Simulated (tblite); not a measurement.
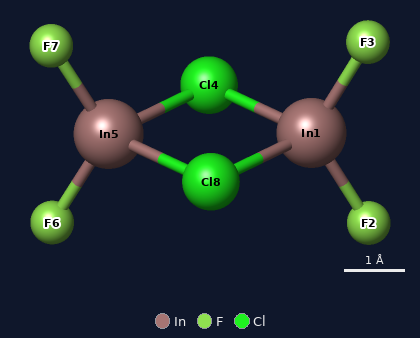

Fig. 1: The structure as given in the input (ball-and-stick view, seen at a tilt; atoms are numbered from 1 in the order of the input). Sticks mark near contacts. Bond lengths as drawn: Cl–In 2.45 Å and F–In 1.95 Å.

# Calculation of the molecule and its ions of In2Cl2F4

In2Cl2F4, computed with IPEA1-xTB, R-SCC, in an applied electric field (tblite 0.8.0).

The geometry comes from this level: GFN2-xTB.

### Input file (xtb_job.py)
```python
import json
import numpy as np
from tblite.interface import Calculator
from tblite.library import ffi
from tblite.interface import symbols_to_numbers

geometry = """
In    -0.741940    -0.562910     1.431100
F     -1.464040    -2.373260     1.492240
F     -0.851370     0.621620     2.975540
Cl     1.559930    -0.569600     0.583720
In     0.739060     0.564150    -1.431830
F      0.919990    -0.647570    -2.947990
F      1.400650     2.396170    -1.517780
Cl    -1.562290     0.571410    -0.584990
"""
lines = [l.split() for l in geometry.strip().splitlines()]
symbols = [l[0] for l in lines]
numbers = np.array(symbols_to_numbers(symbols))
positions = np.array([l[1:4] for l in lines], float) / 0.5291772

def run(charge, uhf):
    xtb = Calculator("IPEA1-xTB", numbers, positions, charge=charge, uhf=uhf)
    xtb.set("accuracy", 0.3)
    xtb.set("mixer-damping", 0.2)
    xtb.add("electric-field", ffi.new("double[3]", [0.0004, 0.005, 0.0113]))  # atomic units
    return xtb.singlepoint()

states = [[0, 0], [1, 1], [-1, 1]]  # charge, unpaired electrons
runs = [run(q, n) for q, n in states]
e = np.array([x.get('energy') for x in runs])
for (q, n), x in zip(states, e):
    print(f"charge {q:+d}, {n} unpaired: E = {x:.8f} Eh, relative {(x - e[0]) * 2625.4996:.4f} kJ/mol")
ip, ea = (e[1] - e[0]) * 27.211386, (e[0] - e[2]) * 27.211386
print(f"vertical IP {ip:.4f} eV, vertical EA {ea:.4f} eV (differences of total energies, no empirical shift)")
print(f"chemical potential {-(ip + ea) / 2:.4f} eV, hardness {ip - ea:.4f} eV")
q0, qp, qm = (x.get("charges") for x in runs)
print("condensed Fukui functions   f-      f+")
for i, s in enumerate(symbols):
    print(f"{s:<2}{i + 1:<3} {qp[i] - q0[i]:24.4f} {q0[i] - qm[i]:7.4f}")
out = {k: np.asarray(runs[0].get(k)).tolist() for k in ("energy", "gradient", "charges", "dipole", "orbital-energies", "orbital-occupations")}
out.update(symbols=symbols, positions=(positions * 0.529177210903).tolist(), state_energies=e.tolist(), state_charges=[x.get("charges").tolist() for x in runs])
json.dump(out, open("results.json", "w"))
```

Hardware: 1 thread of Intel Xeon (Granite Rapids), 192 GiB of memory available, shared host.

Launched with:
```bash
python xtb_job.py
```

### Output
```
------------------------------------------------------------
  cycle        total energy    energy error   density error
------------------------------------------------------------
      1     -33.22981766250  -3.3258395E+01   3.9295853E-01
      2     -33.44850656922  -2.1868891E-01   2.8145523E-01
      3     -33.49356404765  -4.5057478E-02   1.5407956E-01
      4     -33.54265058056  -4.9086533E-02   1.1874514E-01
      5     -33.54512110670  -2.4705261E-03   7.1026646E-02
      6     -33.56936276819  -2.4241661E-02   6.9312330E-03
      7     -33.56875825756   6.0451064E-04   1.0160140E-02
      8     -33.56936705962  -6.0880206E-04   5.2023600E-03
      9     -33.56949255562  -1.2549600E-04   3.1267166E-03
     10     -33.56955738930  -6.4833674E-05   8.4076477E-04
     11     -33.56956198091  -4.5916151E-06   1.7657247E-04
     12     -33.56956216979  -1.8887920E-07   3.3870780E-05
     13     -33.56956217682  -7.0306925E-09   6.6527273E-06
     14     -33.56956217681   1.1390000E-11   5.0568530E-06
------------------------------------------------------------

 total:                                   0.010 sec
------------------------------------------------------------
  cycle        total energy    energy error   density error
------------------------------------------------------------
      1     -32.38734441909  -3.2415921E+01   4.0832268E-01
      2     -32.79691575726  -4.0957134E-01   2.6804498E-01
      3     -32.87080644089  -7.3890684E-02   1.8235200E-01
      4     -32.89675832149  -2.5951881E-02   1.5700765E-01
      5     -32.86847327664   2.8285045E-02   1.4409937E-01
      6     -32.87200697321  -3.5336966E-03   1.4261815E-01
      7     -32.85734464486   1.4662328E-02   1.2437290E-01
      8     -32.85823631303  -8.9166817E-04   1.1618597E-01
      9     -32.87031837135  -1.2082058E-02   9.0458638E-02
     10     -32.96278689518  -9.2468524E-02   2.6603412E-02
     11     -32.96213760410   6.4929108E-04   2.6268066E-02
     12     -32.93011592990   3.2021674E-02   5.9751515E-02
     13     -32.95826612483  -2.8150195E-02   3.2907690E-02
     14     -32.96797004144  -9.7039166E-03   9.2445874E-03
     15     -32.96628563122   1.6844102E-03   1.5347560E-02
     16     -32.96836976200  -2.0841308E-03   7.3376198E-03
     17     -32.96888694537  -5.1718337E-04   2.1524425E-03
     18     -32.96889685327  -9.9079071E-06   1.8208860E-03
     19     -32.96886491319   3.1940087E-05   2.3746042E-03
     20     -32.96890048184  -3.5568652E-05   1.6343023E-03
     21     -32.96892744401  -2.6962166E-05   6.0262266E-04
     22     -32.96893047619  -3.0321821E-06   2.7396540E-04
     23     -32.96893112052  -6.4432872E-07   9.2678012E-05
     24     -32.96893120247  -8.1957310E-08   3.2651232E-05
     25     -32.96893119838   4.0982258E-09   3.6152927E-05
     26     -32.96893120990  -1.1521358E-08   1.8764226E-05
     27     -32.96893121234  -2.4392932E-09   1.0011515E-05
     28     -32.96893121330  -9.6017772E-10   3.4747972E-06
------------------------------------------------------------

 total:                                   0.018 sec
------------------------------------------------------------
  cycle        total energy    energy error   density error
------------------------------------------------------------
      1     -33.56465551471  -3.3593233E+01   3.7767660E-01
      2     -33.74447745513  -1.7982194E-01   2.8017829E-01
      3     -33.81117052274  -6.6693068E-02   1.4917990E-01
      4     -33.82635542213  -1.5184899E-02   8.0192827E-02
      5     -33.83126479311  -4.9093710E-03   4.3452814E-02
      6     -33.83264433743  -1.3795443E-03   9.2388379E-03
      7     -33.83298569445  -3.4135702E-04   4.1780929E-03
      8     -33.83307349911  -8.7804662E-05   2.4190491E-03
      9     -33.83309801461  -2.4515494E-05   1.1244955E-03
     10     -33.83310290273  -4.8881246E-06   3.6549442E-04
     11     -33.83310375892  -8.5618879E-07   8.0858632E-05
     12     -33.83310379045  -3.1528664E-08   4.5131747E-05
     13     -33.83310380389  -1.3441763E-08   6.5556437E-06
     14     -33.83310380397  -8.4355634E-11   7.5178853E-07
------------------------------------------------------------

 total:                                   0.010 sec
charge +0, 0 unpaired: E = -33.56956218 Eh, relative 0.0000 kJ/mol
charge +1, 1 unpaired: E = -32.96893121 Eh, relative 1576.9564 kJ/mol
charge -1, 1 unpaired: E = -33.83310380 Eh, relative -691.9284 kJ/mol
vertical IP 16.3440 eV, vertical EA 7.1713 eV (differences of total energies, no empirical shift)
chemical potential -11.7577 eV, hardness 9.1727 eV
condensed Fukui functions   f-      f+
In1                     0.1257  0.1234
F 2                     0.1393  0.0667
F 3                     0.2079  0.0674
Cl4                     0.1380  0.1305
In5                     0.1066  0.1833
F 6                     0.0555  0.1502
F 7                     0.1083  0.1420
Cl8                     0.1188  0.1365
```

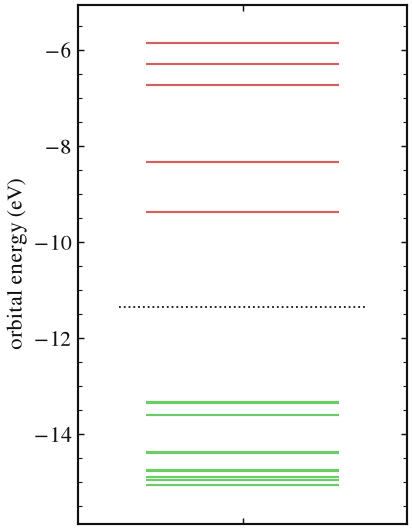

Fig. 2: Orbital energies near the frontier; the dotted line parts filled from empty levels, and levels within 0.02 eV of each other stand side by side. Highest filled −13.34 eV, lowest empty −9.39 eV, 3.95 eV apart.

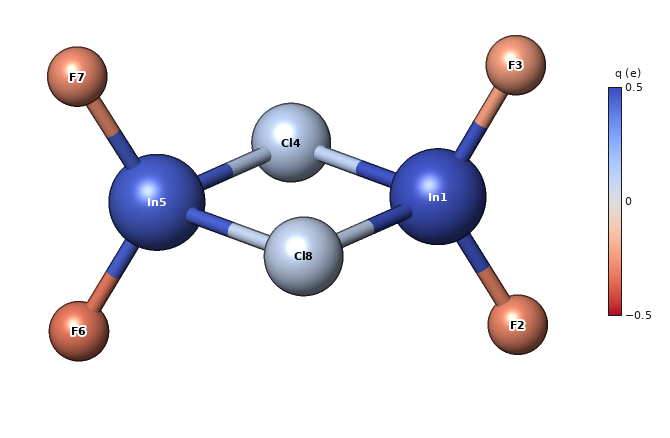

Fig. 3: Mulliken charges, as the colour of each atom (ball-and-stick view, seen at a tilt; atoms are numbered from 1 in the order of the input). By element: In +0.45 to +0.48, F −0.32 to −0.24 and Cl +0.08 to +0.10 e.

### Summary

```csv
quantity,value
outcome,converged
total energy,−33.569562 hartree
basis functions,56
largest force,2.130 eV/Å
HOMO,−13.34 eV
LUMO,−9.39 eV
dipole moment,3.39 D
peak memory,0.11 GiB
```

### Notes

Settings noted for this run: accuracy; damping; field.

Run time: the tblite run behind this (8 atoms in its input) took 0.14 s of wall time on one thread of Intel Xeon 6975P-C (Granite Rapids). The machine was shared with other jobs.
